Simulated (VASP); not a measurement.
# From one sheet to two: 1T-ZrS2 monolayer

What are the lattice, gap and band positions of 1T-ZrS2 monolayer, and what does a second sheet change?

Method: r2SCAN with rVV10; plane waves and PAW (Zr_sv, S), in the first sound run; inputs show where later runs differ, in VASP 6.6.1.

### 1. The structure

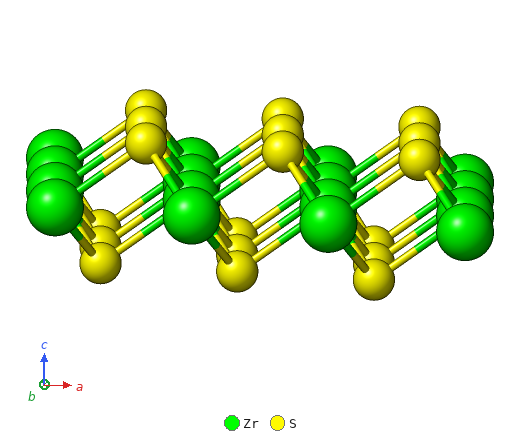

Start, viewed nearly edge on; zirconium green, sulfur yellow. 3×3×1 cells are drawn. Some periodic images of atoms are drawn too.

The cell holds 3 atoms: 1 Zr and 2 S. Cell: a = 3.680 Å, b = 3.680 Å, c = 22.000 Å, α = 90.0°, β = 90.0°, γ = 120.0°. Vacuum lies along c.

### 2. Relaxing the monolayer

The sheet's cell relaxes in its plane with the atoms, while the vacuum is kept.

INCAR

```
SYSTEM = ZrS2
PREC = Normal
ENCUT = 350
EDIFF = 1E-06
NELM = 120
ISMEAR = 0
SIGMA = 0.03
LREAL = .FALSE.
ALGO = Normal
METAGGA = R2SCAN
LUSE_VDW = .TRUE.
IVDW_NL = 2
BPARAM = 11.95
CPARAM = 0.0093
LASPH = .TRUE.
NBANDS = 18
LORBIT = 11
LWAVE = .FALSE.
LCHARG = .FALSE.
KPAR = 4
IBRION = 2
NSW = 50
ISIF = 3
EDIFFG = -0.015
POTIM = 0.4
IDIPOL = 3
LDIPOL = .TRUE.
DIPOL = 0.5 0.5 0.5
LATTICE_CONSTRAINTS = .TRUE. .TRUE. .FALSE.
```

POSCAR

```
ZrS2
1.0
    3.6800000000      0.0000000000      0.0000000000
   -1.8400000000      3.1869734859      0.0000000000
    0.0000000000      0.0000000000     22.0000000000
Zr S
1 2
Direct
    0.0000000000      0.0000000000      0.5000000000
    0.3333333333      0.6666666667      0.4318181818
    0.6666666667      0.3333333333      0.5681818182
```

KPOINTS

```
Automatic mesh
0
Gamma
9 9 1
0 0 0
```

PAW data sets: Zr_sv and S (PBE family, release 64).

Run with:

```bash
$ mpirun -np 4 vasp_std
```

The log of the run:

```text
[banner, memory and clock lines left out]
running    4 mpi-ranks, on    1 nodes
 distrk:  each k-point on    1 cores,    4 groups
 distr:  one band on    1 cores,    1 groups

 POSCAR found type information on POSCAR ZrS
 POSCAR found :  2 types and       3 ions
|                                                                             |
|               ----> ADVICE to this user running VASP <----                  |
|                                                                             |
|     You have switched on vdW-DFT.                                           |
|     This routine was written and supplied by Jiri Klimes. We recommend      |
|     that you carefully read and cite the following publications:            |
|       J. Klimes, D.R. Bowler, A. Michelides                                 |
|          J. Phys.: Cond Matt. 22 022201 (2010)                              |
|       J. Klimes, D.R. Bowler, A. Michelides                                 |
|          Phys. Rev. B. 83, 195131 (2011)                                    |
|     and references therein.                                                 |
|                                                                             |

|                                                                             |
|               ----> ADVICE to this user running VASP <----                  |
|                                                                             |
|     You enforced a specific xc type in the INCAR file but a different       |
|     [... a line on the potential file left out ...]
|     I HOPE YOU KNOW WHAT YOU ARE DOING!                                     |
|                                                                             |

 LDA part: xc-table for (None), standard interpolation
 POSCAR, INCAR and KPOINTS ok, starting setup
 FFT: planning ... GRIDC
 FFT: planning ... GRID_SOFT
 FFT: planning ... GRID
 WAVECAR not read
 entering main loop
       N       E                     dE             d eps       ncg     rms          rms(c)
Total rVV10 correction in eV:      0.6545794    24.9436239
Total rVV10 correction in eV:      0.6545794    24.9436239
Total rVV10 correction in eV:      0.6545794    24.9436239
Total rVV10 correction in eV:      0.6545794    24.9436239
DAV:   1     0.945723865727E+02    0.94572E+02   -0.92784E+03   576   0.755E+02
DAV:   2    -0.376139330282E+02   -0.13219E+03   -0.12885E+03   602   0.199E+02
DAV:   3    -0.532278905530E+02   -0.15614E+02   -0.15566E+02   802   0.571E+01
DAV:   4    -0.536344626922E+02   -0.40657E+00   -0.40500E+00   624   0.972E+00
DAV:   5    -0.536584576804E+02   -0.23995E-01   -0.23976E-01   736   0.170E+00    0.163E+01
Total rVV10 correction in eV:      0.6631721    24.9451308
Total rVV10 correction in eV:      0.6631721    24.9451308
Total rVV10 correction in eV:      0.6631721    24.9451308
Total rVV10 correction in eV:      0.6631721    24.9451308
DAV:   6    -0.433635506064E+02    0.10295E+02   -0.74259E+00   606   0.190E+01    0.781E+00
Total rVV10 correction in eV:      0.6664334    24.9449204
Total rVV10 correction in eV:      0.6664334    24.9449204
Total rVV10 correction in eV:      0.6664334    24.9449204
Total rVV10 correction in eV:      0.6664334    24.9449204
DAV:   7    -0.433550366354E+02    0.85140E-02   -0.72067E-01   598   0.552E+00    0.387E+00
Total rVV10 correction in eV:      0.6680645    24.9445306
Total rVV10 correction in eV:      0.6680645    24.9445306
Total rVV10 correction in eV:      0.6680645    24.9445306
Total rVV10 correction in eV:      0.6680645    24.9445306
DAV:   8    -0.433917563956E+02   -0.36720E-01   -0.15378E-01   640   0.226E+00    0.486E-01
Total rVV10 correction in eV:      0.6699132    24.9444510
Total rVV10 correction in eV:      0.6699132    24.9444510
Total rVV10 correction in eV:      0.6699132    24.9444510
Total rVV10 correction in eV:      0.6699132    24.9444510
DAV:   9    -0.433926135963E+02   -0.85720E-03   -0.20800E-02   548   0.855E-01    0.590E-01
Total rVV10 correction in eV:      0.6704859    24.9444945
Total rVV10 correction in eV:      0.6704859    24.9444945
Total rVV10 correction in eV:      0.6704859    24.9444945
Total rVV10 correction in eV:      0.6704859    24.9444945
DAV:  10    -0.433936241368E+02   -0.10105E-02   -0.12756E-03   708   0.227E-01    0.356E-01
Total rVV10 correction in eV:      0.6715695    24.9445528
Total rVV10 correction in eV:      0.6715695    24.9445528
Total rVV10 correction in eV:      0.6715695    24.9445528
Total rVV10 correction in eV:      0.6715695    24.9445528
DAV:  11    -0.433942868909E+02   -0.66275E-03   -0.10097E-03   528   0.239E-01    0.123E-01
Total rVV10 correction in eV:      0.6721122    24.9445450
Total rVV10 correction in eV:      0.6721122    24.9445450
Total rVV10 correction in eV:      0.6721122    24.9445450
Total rVV10 correction in eV:      0.6721122    24.9445450
DAV:  12    -0.433945463581E+02   -0.25947E-03   -0.18664E-04   586   0.930E-02    0.236E-02
Total rVV10 correction in eV:      0.6728435    24.9444094
Total rVV10 correction in eV:      0.6728435    24.9444094
Total rVV10 correction in eV:      0.6728435    24.9444094
Total rVV10 correction in eV:      0.6728435    24.9444094
DAV:  13    -0.433949642624E+02   -0.41790E-03   -0.20119E-04   526   0.779E-02    0.200E-02
Total rVV10 correction in eV:      0.6731777    24.9442871
Total rVV10 correction in eV:      0.6731777    24.9442871
Total rVV10 correction in eV:      0.6731777    24.9442871
Total rVV10 correction in eV:      0.6731777    24.9442871
DAV:  14    -0.433951600783E+02   -0.19582E-03   -0.43247E-05   574   0.431E-02    0.188E-02
Total rVV10 correction in eV:      0.6737560    24.9439595
Total rVV10 correction in eV:      0.6737560    24.9439595
Total rVV10 correction in eV:      0.6737560    24.9439595
Total rVV10 correction in eV:      0.6737560    24.9439595
DAV:  15    -0.433955999137E+02   -0.43984E-03   -0.12390E-04   586   0.698E-02    0.112E-02
Total rVV10 correction in eV:      0.6738203    24.9438428
Total rVV10 correction in eV:      0.6738203    24.9438428
Total rVV10 correction in eV:      0.6738203    24.9438428
Total rVV10 correction in eV:      0.6738203    24.9438428
DAV:  16    -0.433957339847E+02   -0.13407E-03   -0.15117E-05   594   0.246E-02    0.362E-03
Total rVV10 correction in eV:      0.6738160    24.9436833
Total rVV10 correction in eV:      0.6738160    24.9436833
Total rVV10 correction in eV:      0.6738160    24.9436833
Total rVV10 correction in eV:      0.6738160    24.9436833
DAV:  17    -0.433958829213E+02   -0.14894E-03   -0.23862E-05   568   0.308E-02    0.460E-03
Total rVV10 correction in eV:      0.6738070    24.9436612
[...]
Total rVV10 correction in eV:      0.6650357    24.9440893
Total rVV10 correction in eV:      0.6650357    24.9440893
DAV:   5    -0.434204614997E+02   -0.61124E-03   -0.59899E-04   736   0.150E-01    0.134E-01
Total rVV10 correction in eV:      0.6648383    24.9440653
Total rVV10 correction in eV:      0.6648383    24.9440653
Total rVV10 correction in eV:      0.6648383    24.9440653
Total rVV10 correction in eV:      0.6648383    24.9440653
DAV:   6    -0.434208660715E+02   -0.40457E-03   -0.13614E-03   720   0.192E-01    0.640E-02
Total rVV10 correction in eV:      0.6648644    24.9440389
Total rVV10 correction in eV:      0.6648644    24.9440389
Total rVV10 correction in eV:      0.6648644    24.9440389
Total rVV10 correction in eV:      0.6648644    24.9440389
DAV:   7    -0.434208813248E+02   -0.15253E-04   -0.53266E-05   506   0.530E-02    0.374E-02
Total rVV10 correction in eV:      0.6649084    24.9439988
Total rVV10 correction in eV:      0.6649084    24.9439988
Total rVV10 correction in eV:      0.6649084    24.9439988
Total rVV10 correction in eV:      0.6649084    24.9439988
DAV:   8    -0.434209132347E+02   -0.31910E-04   -0.79839E-06   608   0.194E-02    0.224E-02
Total rVV10 correction in eV:      0.6649822    24.9439382
Total rVV10 correction in eV:      0.6649822    24.9439382
Total rVV10 correction in eV:      0.6649822    24.9439382
Total rVV10 correction in eV:      0.6649822    24.9439382
DAV:   9    -0.434209613032E+02   -0.48069E-04   -0.51763E-06   588   0.157E-02    0.559E-03
Total rVV10 correction in eV:      0.6650791    24.9438491
Total rVV10 correction in eV:      0.6650791    24.9438491
Total rVV10 correction in eV:      0.6650791    24.9438491
Total rVV10 correction in eV:      0.6650791    24.9438491
DAV:  10    -0.434210211133E+02   -0.59810E-04   -0.97080E-06   598   0.259E-02    0.615E-03
Total rVV10 correction in eV:      0.6651614    24.9437593
Total rVV10 correction in eV:      0.6651614    24.9437593
Total rVV10 correction in eV:      0.6651614    24.9437593
Total rVV10 correction in eV:      0.6651614    24.9437593
DAV:  11    -0.434210830997E+02   -0.61986E-04   -0.50843E-06   570   0.139E-02    0.409E-03
Total rVV10 correction in eV:      0.6651954    24.9436990
Total rVV10 correction in eV:      0.6651954    24.9436990
Total rVV10 correction in eV:      0.6651954    24.9436990
Total rVV10 correction in eV:      0.6651954    24.9436990
DAV:  12    -0.434211337738E+02   -0.50674E-04   -0.30962E-06   534   0.113E-02    0.110E-03
Total rVV10 correction in eV:      0.6651999    24.9436724
Total rVV10 correction in eV:      0.6651999    24.9436724
Total rVV10 correction in eV:      0.6651999    24.9436724
Total rVV10 correction in eV:      0.6651999    24.9436724
DAV:  13    -0.434211536025E+02   -0.19829E-04   -0.94859E-07   496   0.708E-03    0.628E-04
Total rVV10 correction in eV:      0.6651969    24.9436532
Total rVV10 correction in eV:      0.6651969    24.9436532
Total rVV10 correction in eV:      0.6651969    24.9436532
Total rVV10 correction in eV:      0.6651969    24.9436532
DAV:  14    -0.434211627946E+02   -0.91920E-05   -0.59165E-07   490   0.420E-03    0.234E-04
Total rVV10 correction in eV:      0.6651934    24.9436470
Total rVV10 correction in eV:      0.6651934    24.9436470
Total rVV10 correction in eV:      0.6651934    24.9436470
Total rVV10 correction in eV:      0.6651934    24.9436470
DAV:  15    -0.434211644204E+02   -0.16258E-05   -0.14337E-07   462   0.306E-03    0.310E-04
Total rVV10 correction in eV:      0.6651933    24.9436455
Total rVV10 correction in eV:      0.6651933    24.9436455
Total rVV10 correction in eV:      0.6651933    24.9436455
Total rVV10 correction in eV:      0.6651933    24.9436455
DAV:  16    -0.434211640472E+02    0.37323E-06   -0.56572E-08   356   0.238E-03
Total rVV10 correction in eV:      0.6651924    24.9436452
Total rVV10 correction in eV:      0.6651924    24.9436452
Total rVV10 correction in eV:      0.6651924    24.9436452
Total rVV10 correction in eV:      0.6651924    24.9436452
Total rVV10 correction in eV:      0.6651924    24.9436452
Total rVV10 correction in eV:      0.6651924    24.9436452
Total rVV10 correction in eV:      0.6651924    24.9436452
Total rVV10 correction in eV:      0.6651924    24.9436452
   2 F= -.43421164E+02 E0= -.43421164E+02  d E =-.252421E-01
[...]
3 F= -.43423706E+02 E0= -.43423706E+02  d E =-.277841E-01
[...]
4 F= -.43430337E+02 E0= -.43430337E+02  d E =-.663061E-02
 trial-energy change:   -0.006631  1 .order   -0.006633   -0.007875   -0.005392
 step:   3.0282(harm=  3.0282)  dis= 0.03634  next Energy=   -43.436196 (dE=-0.125E-01)
 bond charge predicted
       N       E                     dE             d eps       ncg     rms          rms(c)
Total rVV10 correction in eV:      0.6687125    24.9436737
Total rVV10 correction in eV:      0.6687125    24.9436737
Total rVV10 correction in eV:      0.6687125    24.9436737
Total rVV10 correction in eV:      0.6687125    24.9436737
DAV:   1    -0.434439184052E+02   -0.13582E-01   -0.20564E+00   448   0.101E+01    0.118E+00
Total rVV10 correction in eV:      0.6706219    24.9440886
Total rVV10 correction in eV:      0.6706219    24.9440886
Total rVV10 correction in eV:      0.6706219    24.9440886
Total rVV10 correction in eV:      0.6706219    24.9440886
DAV:   2    -0.434407279835E+02    0.31904E-02   -0.12309E-01   544   0.261E+00    0.649E-01
Total rVV10 correction in eV:      0.6712526    24.9438648
Total rVV10 correction in eV:      0.6712526    24.9438648
Total rVV10 correction in eV:      0.6712526    24.9438648
Total rVV10 correction in eV:      0.6712526    24.9438648
DAV:   3    -0.434370783529E+02    0.36496E-02   -0.51643E-03   498   0.591E-01    0.370E-01
Total rVV10 correction in eV:      0.6718934    24.9437841
Total rVV10 correction in eV:      0.6718934    24.9437841
Total rVV10 correction in eV:      0.6718934    24.9437841
Total rVV10 correction in eV:      0.6718934    24.9437841
DAV:   4    -0.434359948455E+02    0.10835E-02   -0.56107E-03   648   0.447E-01    0.173E-01
Total rVV10 correction in eV:      0.6719875    24.9437467
Total rVV10 correction in eV:      0.6719875    24.9437467
Total rVV10 correction in eV:      0.6719875    24.9437467
Total rVV10 correction in eV:      0.6719875    24.9437467
DAV:   5    -0.434362181290E+02   -0.22328E-03   -0.27219E-04   548   0.103E-01    0.917E-02
Total rVV10 correction in eV:      0.6722261    24.9437379
Total rVV10 correction in eV:      0.6722261    24.9437379
Total rVV10 correction in eV:      0.6722261    24.9437379
Total rVV10 correction in eV:      0.6722261    24.9437379
DAV:   6    -0.434362584452E+02   -0.40316E-04   -0.66032E-04   694   0.134E-01    0.121E-02
Total rVV10 correction in eV:      0.6722343    24.9437264
Total rVV10 correction in eV:      0.6722343    24.9437264
Total rVV10 correction in eV:      0.6722343    24.9437264
Total rVV10 correction in eV:      0.6722343    24.9437264
DAV:   7    -0.434362816667E+02   -0.23221E-04   -0.21835E-05   452   0.373E-02    0.887E-03
Total rVV10 correction in eV:      0.6722328    24.9437296
Total rVV10 correction in eV:      0.6722328    24.9437296
Total rVV10 correction in eV:      0.6722328    24.9437296
Total rVV10 correction in eV:      0.6722328    24.9437296
DAV:   8    -0.434362815941E+02    0.72626E-07   -0.14680E-06   416   0.999E-03
Total rVV10 correction in eV:      0.6722135    24.9436510
Total rVV10 correction in eV:      0.6722135    24.9436510
Total rVV10 correction in eV:      0.6722135    24.9436510
Total rVV10 correction in eV:      0.6722135    24.9436510
Total rVV10 correction in eV:      0.6722294    24.9437284
Total rVV10 correction in eV:      0.6722294    24.9437284
Total rVV10 correction in eV:      0.6722294    24.9437284
Total rVV10 correction in eV:      0.6722294    24.9437284
   5 F= -.43436282E+02 E0= -.43436282E+02  d E =-.125756E-01
 curvature:  -1.69 expect dE=-0.317E-04 dE for cont linesearch -0.436E-05
 trial: gam=-0.02881 g(F)=  0.953E-07 g(S)=  0.186E-04 ort = 0.154E-03 (trialstep = 0.137E+01)
 search vector abs. value=  0.175E-04
 reached required accuracy - stopping structural energy minimisation
```

Wall time 8.6 min (4 MPI ranks of Intel Xeon Platinum 8259CL at 2.50GHz (Skylake/Cascade Lake), shared host); peak memory 1.4 GiB; 34 min of CPU time.

Lines that name or quote the potential files are left out of all logs, and their timing lines are given in words.

[end of part 1 of 9]

[Lines on the potential files, build, host, timing and source positions are cut from VASP's logs without a mark.]

[Logs are printed without paths, hosts, clocks, repeated set-up lines and the standing remarks that a program may print on its own settings, such as how far it seeks lower states.]

[Hosts, paths, dates, database ids (printed as entryN), source tags and the programs' standing remarks are cut or masked in the printed files.]

[Runs that stopped without an error message from VASP are left out.]

[In band tables of VASP the shares of atoms and orbitals are scaled to a sum of 1 inside the atoms' spheres.]
